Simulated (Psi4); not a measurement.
# Single-point calculation, with input and output: SiNH5

SiNH5 (Si(NH2)H3), SMILES [H][Si]([H])([H])N, computed with CCSD(T)/def2-TZVP, RHF (Psi4 1.11).

The geometry was optimised with HF-3c/MINIX.

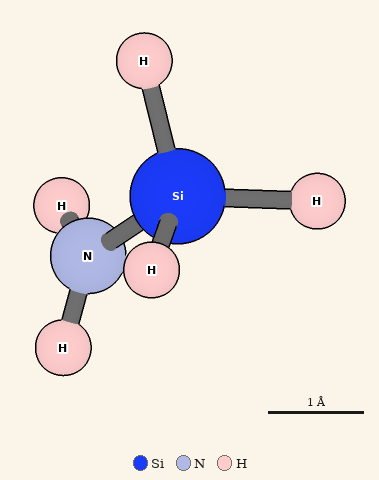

**Figure 1.** The input geometry (ball-and-stick view, seen at a tilt).

## Summary

| quantity | value |
| --- | --- |
| outcome | converged |
| total energy | −346.727434 hartree |
| SCF energy | −346.347919 hartree |
| MP2 energy | −346.683257 hartree |
| CCSD energy | −346.716165 hartree |
| correlation energy | −0.379515 hartree |
| (T) correction | −0.011269 hartree |
| basis functions | 98 |
| T1 diagnostic | 0.009 |
| HOMO of the SCF reference | −10.76 eV |
| LUMO of the SCF reference | 3.11 eV |
| hardware | 1 thread of Intel Xeon @ 2.90GHz (Ice Lake), 16 GiB of memory available, shared host |
| wall time | 24 s |
| peak memory | 0.99 GiB |

## Input file (job.dat)
```
memory 1.6 GB

molecule geom {
  0 1
  Si    -0.00940139    -0.01272353    -1.27107326
  N      0.16091207     0.31598866     1.91993718
  H      1.27179135    -0.74607143     3.03534613
  H     -0.95934781     1.46948316     2.93032082
  H      2.48231400    -0.86460828    -2.23753211
  H     -0.67786933     2.45396622    -2.42852862
  H     -1.91746919    -1.87556830    -2.16633857
  units au
}

set basis def2-TZVP
set scf_type pk
set num_frozen_docc 6

result, w = energy('ccsd(t)', return_wfn=True)
print_variables()
```

Run as:
```bash
psi4 job.dat job.out -n 1
```

## The program's output
```
Psi4 1.11 release

   => Loading Basis Set <=

    Name: DEF2-TZVP
    Role: ORBITAL
    Keyword: BASIS

         ---------------------------------------------------------
                                   SCF
                              RHF Reference
                        1 Threads,   1525 MiB Core
         ---------------------------------------------------------

  ==> Geometry <==

    Molecular point group: c1
    Full point group: C1

    Geometry (in Bohr), charge = 0, multiplicity = 1:

       Center              X                  Y                   Z               Mass
    ------------   -----------------  -----------------  -----------------  -----------------
         SI          -0.056004151636    -0.108630668725    -1.067981109388    27.976926534650
         N            0.114309308364     0.220081521275     2.123029330612    14.003074004430
         H            1.225188588364    -0.841978568725     3.238438280612     1.007825032230
         H           -1.005950571636     1.373576021275     3.133412970612     1.007825032230
         H            2.435711238364    -0.960515418725    -2.034439959388     1.007825032230
         H           -0.724472091636     2.358059081275    -2.225436469388     1.007825032230
         H           -1.964071951636    -1.971475438725    -1.963246419388     1.007825032230

  Running in c1 symmetry.

  Rotational constants: A =      2.34119  B =      0.42931  C =      0.41321 [cm^-1]
  Rotational constants: A =  70187.20182  B =  12870.42685  C =  12387.85656 [MHz]
  Nuclear repulsion =   65.185535675629936

  Charge       = 0
  Multiplicity = 1
  Electrons    = 26
  Nalpha       = 13
  Nbeta        = 13

  ==> Algorithm <==

  SCF Algorithm Type is PK.
  DIIS enabled.
  MOM disabled.
  Fractional occupation disabled.
  Guess Type is SAD.
  Energy threshold   = 1.00e-08
  Density threshold  = 1.00e-08
  Integral threshold = 1.00e-12

  ==> Primary Basis <==

  Basis Set: DEF2-TZVP
    Blend: DEF2-TZVP
    Number of shells: 44
    Number of basis functions: 98
    Number of Cartesian functions: 108
    Spherical Harmonics?: true
    Max angular momentum: 3

  ==> Integral Setup <==

  Using in-core PK algorithm.
   Calculation information:
      Number of atoms:                   7
      Number of AO shells:              44
      Number of primitives:             77
      Number of atomic orbitals:       108
      Number of basis functions:        98

      Integral cutoff                 1.00e-12
      Number of threads:                 1

  Performing in-core PK
  Using 23537052 doubles for integral storage.
  We computed 477086 shell quartets total.
  Whereas there are 490545 unique shell quartets.

  ==> DiskJK: Disk-Based J/K Matrices <==

    J tasked:                  Yes
    K tasked:                  Yes
    wK tasked:                  No
    Memory [MiB]:             1144
    Schwarz Cutoff:          1E-12

  Minimum eigenvalue in the overlap matrix is 2.0931290273E-03.
  Reciprocal condition number of the overlap matrix is 3.3591582556E-04.
    Using symmetric orthogonalization.

  ==> Pre-Iterations <==

  SCF Guess: Superposition of Atomic Densities via on-the-fly atomic UHF (no occupation information).

   -------------------------
    Irrep   Nso     Nmo
   -------------------------
     A         98      98
   -------------------------
    Total      98      98
   -------------------------

  ==> Iterations <==

                        Total Energy        Delta E     RMS |[F,P]|

   @RHF iter SAD:  -345.71642108324704   -3.45716e+02   0.00000e+00
   @RHF iter   1:  -346.24163522838501   -5.25214e-01   4.81324e-03 ADIIS/DIIS
   @RHF iter   2:  -346.31856964604418   -7.69344e-02   2.67337e-03 ADIIS/DIIS
   @RHF iter   3:  -346.34660791020951   -2.80383e-02   3.65184e-04 ADIIS/DIIS
   @RHF iter   4:  -346.34785794689503   -1.25004e-03   8.30290e-05 DIIS
   @RHF iter   5:  -346.34791502137193   -5.70745e-05   1.62494e-05 DIIS
   @RHF iter   6:  -346.34791839669236   -3.37532e-06   2.76915e-06 DIIS
   @RHF iter   7:  -346.34791851826321   -1.21571e-07   6.04530e-07 DIIS
   @RHF iter   8:  -346.34791852372655   -5.46333e-09   1.35742e-07 DIIS
   @RHF iter   9:  -346.34791852406272   -3.36172e-10   3.51020e-08 DIIS
   @RHF iter  10:  -346.34791852408341   -2.06910e-11   8.52639e-09 DIIS
  Energy and wave function converged.

  ==> Post-Iterations <==

    Orbital Energies [Eh]
    ---------------------

    Doubly Occupied:

       1A    -68.769869     2A    -15.533613     3A     -6.117726
       4A     -4.224645     5A     -4.224589     6A     -4.223946
       7A     -1.136973     8A     -0.722355     9A     -0.662884
      10A     -0.558805    11A     -0.493030    12A     -0.471158
      13A     -0.395513

    Virtual:

      14A      0.114235    15A      0.167838    16A      0.179282
      17A      0.187976    18A      0.195881    19A      0.198168
      20A      0.292128    21A      0.298628    22A      0.363961
      23A      0.382829    24A      0.392356    25A      0.424229
      26A      0.443186    27A      0.457083    28A      0.489705
      29A      0.583781    30A      0.593695    31A      0.656341
      32A      0.665864    33A      0.693615    34A      0.701465
      35A      0.773683    36A      0.784031    37A      0.820379
      38A      1.119840    39A      1.125836    40A      1.147380
      41A      1.181712    42A      1.233408    43A      1.250544
      44A      1.272250    45A      1.293184    46A      1.329761
      47A      1.341935    48A      1.366974    49A      1.477167
      50A      1.496719    51A      1.535447    52A      1.616614
      53A      1.624108    54A      1.719925    55A      1.793266
      56A      1.825234    57A      1.877408    58A      1.991003
      59A      2.127566    60A      2.143275    61A      2.148653
      62A      2.169297    63A      2.190119    64A      2.224301
      65A      2.285852    66A      2.314092    67A      2.440313
      68A      2.569257    69A      2.596993    70A      2.640688
      71A      2.724673    72A      2.762255    73A      2.794910
      74A      2.834779    75A      2.933883    76A      2.961708
      77A      3.138120    78A      3.142947    79A      3.217019
      80A      3.559480    81A      3.651960    82A      4.426602
      83A      4.627379    84A      4.681523    85A      4.703918
      86A      4.846265    87A      5.057955    88A      5.207198
      89A      5.256553    90A      5.438576    91A      5.480898
      92A      5.725558    93A      6.125153    94A      6.753006
      95A      6.798892    96A      7.161651    97A     11.725704
      98A     33.026436

    Final Occupation by Irrep:
              A
    DOCC [    13 ]
    NA   [    13 ]
    NB   [    13 ]

  @RHF Final Energy:  -346.34791852408341

   => Energetics <=

    Nuclear Repulsion Energy =             65.1855356756299358
    One-Electron Energy =                -607.9966955963568580
    Two-Electron Energy =                 196.4632413966434967
    Total Energy =                       -346.3479185240834113

Computation Completed

Properties will be evaluated at   0.000000,   0.000000,   0.000000 [a0]

Properties computed using the SCF density matrix

 Multipole Moments:

 ------------------------------------------------------------------------------------
     Multipole            Electronic (a.u.)      Nuclear  (a.u.)        Total (a.u.)
 ------------------------------------------------------------------------------------

 L = 1.  Multiply by 2.5417464519 to convert [e a0] to [Debye]
 Dipole X            :          0.0092826           -0.0174878           -0.0082051
 Dipole Y            :          0.0420230           -0.0225930            0.0194300
 Dipole Z            :          0.4937750            0.0581982            0.5519732
 Magnitude           :                                                    0.5523760

 ------------------------------------------------------------------------------------

	total time  =          2 seconds =       0.03 minutes
 MINTS: Wrapper to libmints.

   Calculation information:
      Number of threads:                 1
      Number of atoms:                   7
      Number of AO shells:              44
      Number of SO shells:              44
      Number of primitives:             77
      Number of atomic orbitals:       108
      Number of basis functions:        98

      Number of irreps:                  1
      Integral cutoff                 1.00e-12
      Number of functions per irrep: [  98 ]

 OEINTS: Overlap, kinetic, potential, dipole, and quadrupole integrals
         stored in file 35.

      Computing two-electron integrals...done
      Computed 11293124 non-zero two-electron integrals.
        Stored in file 33.

	Wfn Parameters:
	--------------------
	Wavefunction         = CCSD_T
	Number of irreps     = 1
	Number of MOs        = 98
	Number of active MOs = 92
	AO-Basis             = NONE
	Semicanonical        = false
	Reference            = RHF
	Print Level          = 1

	IRREP	# MOs	# FZDC	# DOCC	# SOCC	# VIRT	# FZVR
	-----	-----	------	------	------	------	------
	 A	   98	    6	    7	    0	    85	    0
	Transforming integrals...
	IWL integrals will be deleted.
	(OO|OO)...
	Presorting SO-basis two-electron integrals.
	Sorting File: SO Ints (nn|nn) nbuckets = 1
	Constructing frozen core operators
	Starting first half-transformation.
	Sorting half-transformed integrals.
	First half integral transformation complete.
	Starting second half-transformation.
	Two-electron integral transformation complete.
	(OO|OV)...
	Starting second half-transformation.
	Two-electron integral transformation complete.
	(OO|VV)...
	Starting second half-transformation.
	Two-electron integral transformation complete.
	(OV|OO)...
	Starting first half-transformation.
	Sorting half-transformed integrals.
	First half integral transformation complete.
	Starting second half-transformation.
	Two-electron integral transformation complete.
	(OV|OV)...
	Starting second half-transformation.
	Two-electron integral transformation complete.
	(OV|VV)...
	Starting second half-transformation.
	Two-electron integral transformation complete.
	(VV|OO)...
	Starting first half-transformation.
	Sorting half-transformed integrals.
	First half integral transformation complete.
	Starting second half-transformation.
	Two-electron integral transformation complete.
	(VV|OV)...
	Starting second half-transformation.
	Two-electron integral transformation complete.
	(VV|VV)...
	Starting second half-transformation.
	Two-electron integral transformation complete.
	Frozen core energy     =   -372.57378846974865

	Size of irrep 0 of <ab|cd> integrals:     52.201 (MW) /    417.605 (MB)
	Total:                                    52.201 (MW) /    417.605 (MB)

	Size of irrep 0 of <ia|bc> integrals:      4.299 (MW) /     34.391 (MB)
	Total:                                     4.299 (MW) /     34.391 (MB)

	Size of irrep 0 of tijab amplitudes:       0.354 (MW) /      2.832 (MB)
	Total:                                     0.354 (MW) /      2.832 (MB)

	Nuclear Rep. energy          =     65.18553567562994
	SCF energy                   =   -346.34791852408341
	One-electron energy          =    -69.03789392359184
	Two-electron energy          =     30.07822819362464
	Reference energy             =   -346.34791852408591

	total time  =          7 seconds =       0.12 minutes
            **************************
            *                        *
            *        CCENERGY        *
            *                        *
            **************************

    Nuclear Rep. energy (wfn)     =   65.185535675629936
    SCF energy          (wfn)     = -346.347918524083411
    Reference energy    (file100) = -346.347918524085912

    Input parameters:
    -----------------
    Wave function   =     CCSD_T
    Reference wfn   =     RHF
    Brueckner       =     No
    Memory (Mbytes) =     1600.0
    Maxiter         =     50
    R_Convergence   =     1.0e-07
    E_Convergence   =     1.0e-06
    Restart         =     Yes
    DIIS            =     Yes
    AO Basis        =     NONE
    ABCD            =     NEW
    Cache Level     =     2
    Cache Type      =     LOW
    Print Level     =     1
    Num. of threads =     1
    # Amps to Print =     10
    Print MP2 Amps? =     No
    Analyze T2 Amps =     No
    Print Pair Ener =     No
    Local CC        =     No
    SCS-MP2         =     False
    SCSN-MP2        =     False
    SCS-CCSD        =     False

MP2 correlation energy -0.3353387048958800
                Solving CC Amplitude Equations
                ------------------------------
  Iter             Energy              RMS        T1Diag      D1Diag    New D1Diag    D2Diag
  ----     ---------------------    ---------   ----------  ----------  ----------   --------
     0        -0.335338704895880    0.000e+00    0.000000    0.000000    0.000000    0.125142
     1        -0.356653743542333    5.538e-02    0.006617    0.013429    0.013429    0.134852
     2        -0.367515605715511    1.803e-02    0.008072    0.016439    0.016439    0.143478
     3        -0.368231474804472    5.046e-03    0.009055    0.018971    0.018971    0.145157
     4        -0.368218769069156    1.564e-03    0.009349    0.019694    0.019694    0.145470
     5        -0.368250701497625    4.788e-04    0.009452    0.020019    0.020019    0.145515
     6        -0.368247669340103    1.342e-04    0.009477    0.020096    0.020096    0.145509
     7        -0.368246614613811    3.558e-05    0.009480    0.020111    0.020111    0.145510
     8        -0.368246747932863    1.241e-05    0.009481    0.020118    0.020118    0.145511
     9        -0.368246534292906    3.923e-06    0.009481    0.020118    0.020118    0.145511
    10        -0.368246489920266    1.679e-06    0.009481    0.020119    0.020119    0.145511
    11        -0.368246529529738    6.118e-07    0.009481    0.020119    0.020119    0.145511
    12        -0.368246544748098    2.132e-07    0.009481    0.020119    0.020119    0.145511
    13        -0.368246550062935    6.702e-08    0.009481    0.020119    0.020119    0.145511

    Iterations converged.

    Largest TIA Amplitudes:
              4   3        -0.0128730924
              5   1         0.0105355225
              5   4        -0.0077590277
              4   2         0.0069752055
              1   5         0.0065750452
              4   6         0.0064888431
              5  13         0.0062343860
              3   5         0.0058787567
              2  61        -0.0056830650
              3   2        -0.0055656287

    Largest TIjAb Amplitudes:
      2   2  20  20        -0.0320617155
      6   6  15  15        -0.0257355582
      5   5   8   8        -0.0214630748
      5   5   7   7        -0.0207947744
      2   2   4  20        -0.0194648799
      2   2  20   4        -0.0194648799
      4   4   6   6        -0.0190157737
      4   4  10  10        -0.0188039193
      5   5   1   1        -0.0176633853
      2   6  20  15        -0.0171952537

    SCF energy       (wfn)                    = -346.347918524083411
    Reference energy (file100)                = -346.347918524085912

    Opposite-spin MP2 correlation energy      =   -0.267629647712057
    Same-spin MP2 correlation energy          =   -0.067709057183823
    Singles MP2 correlation energy            =   -0.000000000000000
    MP2 correlation energy                    =   -0.335338704895880
      * MP2 total energy                      = -346.683257228981802

    Opposite-spin CCSD correlation energy     =   -0.304579330927457
    Same-spin CCSD correlation energy         =   -0.063667219135478
    Singles CCSD correlation energy           =    0.000000000000000
    CCSD correlation energy                   =   -0.368246550062935
      * CCSD total energy                     = -346.716165074148819

            **************************
            *                        *
            *        CCTRIPLES       *
            *                        *
            **************************

    Wave function   =    CCSD_T
    Reference wfn   =      RHF

    Nuclear Rep. energy (wfn)                =   65.185535675629936
    SCF energy          (wfn)                = -346.347918524083411
    Reference energy    (file100)            = -346.347918524085912
    CCSD energy         (file100)            =   -0.368246550062935
    Total CCSD energy   (file100)            = -346.716165074148819

    Number of ijk index combinations:               84
    Approx. words needed per explicit thread:         2456500
    Number of threads for explicit ijk threading:    1

    MKL num_threads set to 1 for explicit threading.

    (T) energy                                =   -0.011268889041429
      * CCSD(T) total energy                  = -346.727433963190265

  Variable Map:
  ----------------------------------------------------------------------------
  "(T) CORRECTION ENERGY"                 =>      -0.011268889041
  "CC D1 DIAGNOSTIC"                      =>       0.020119054497
  "CC D2 DIAGNOSTIC"                      =>       0.145511044627
  "CC NEW D1 DIAGNOSTIC"                  =>       0.020119054497
  "CC T1 DIAGNOSTIC"                      =>       0.009481387995
  "CCSD CORRELATION ENERGY"               =>      -0.368246550063
  "CCSD DOUBLES ENERGY"                   =>      -0.368246550063
  "CCSD ITERATIONS"                       =>      13.000000000000
  "CCSD OPPOSITE-SPIN CORRELATION ENERGY" =>      -0.304579330927
  "CCSD SAME-SPIN CORRELATION ENERGY"     =>      -0.063667219135
  "CCSD SINGLES ENERGY"                   =>       0.000000000000
  "CCSD TOTAL ENERGY"                     =>    -346.716165074149
  "CCSD(T) CORRELATION ENERGY"            =>      -0.379515439104
  "CCSD(T) TOTAL ENERGY"                  =>    -346.727433963190
  "CURRENT CORRELATION ENERGY"            =>      -0.379515439104
  "CURRENT ENERGY"                        =>    -346.727433963190
  "CURRENT REFERENCE ENERGY"              =>    -346.347918524083
  "DD SOLVATION ENERGY"                   =>       0.000000000000
  "HF KINETIC ENERGY"                     =>     346.296158291405
  "HF POTENTIAL ENERGY"                   =>    -692.644076815489
  "HF TOTAL ENERGY"                       =>    -346.347918524083
  "HF VIRIAL RATIO"                       =>       2.000149468111
  "MP2 CORRELATION ENERGY"                =>      -0.335338704896
  "MP2 DOUBLES ENERGY"                    =>      -0.335338704896
  "MP2 OPPOSITE-SPIN CORRELATION ENERGY"  =>      -0.267629647712
  "MP2 SAME-SPIN CORRELATION ENERGY"      =>      -0.067709057184
  "MP2 SINGLES ENERGY"                    =>      -0.000000000000
  "MP2 TOTAL ENERGY"                      =>    -346.683257228982
  "NUCLEAR REPULSION ENERGY"              =>      65.185535675630
  "ONE-ELECTRON ENERGY"                   =>    -607.996695596357
  "PCM POLARIZATION ENERGY"               =>       0.000000000000
  "PE ENERGY"                             =>       0.000000000000
  "SCF ITERATION ENERGY"                  =>    -346.347918524083
  "SCF ITERATIONS"                        =>      10.000000000000
  "SCF TOTAL ENERGY"                      =>    -346.347918524083
  "TWO-ELECTRON ENERGY"                   =>     196.463241396643

  Array Variable Map:
  ----------------------------------------------------------------------------
  "CURRENT DIPOLE"                        =>      -0.008205104329 ... 0.551973173771 1 by 3
  "SCF DIPOLE"                            =>      -0.008205104329 ... 0.551973173771 1 by 3
  "SCF TOTAL ENERGIES"                    =>    -345.716421083247 ... -346.347918524083 1 by 11

    Psi4 run time: 0:00:22.96
```

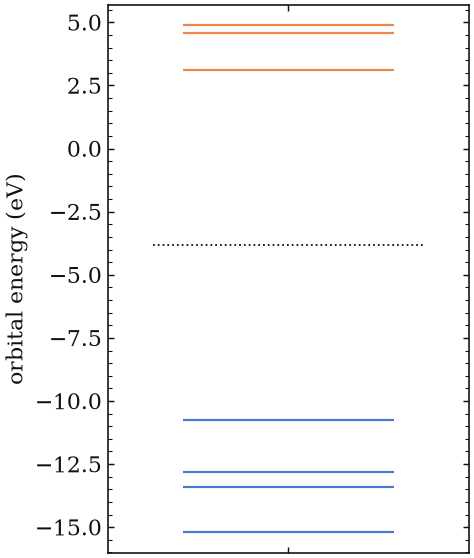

**Figure 2.** Orbital energies near the frontier (SCF reference); the dotted line parts filled from empty levels, and levels within 0.02 eV of each other stand side by side. Highest filled −10.76 eV, lowest empty 3.11 eV, 13.87 eV apart.
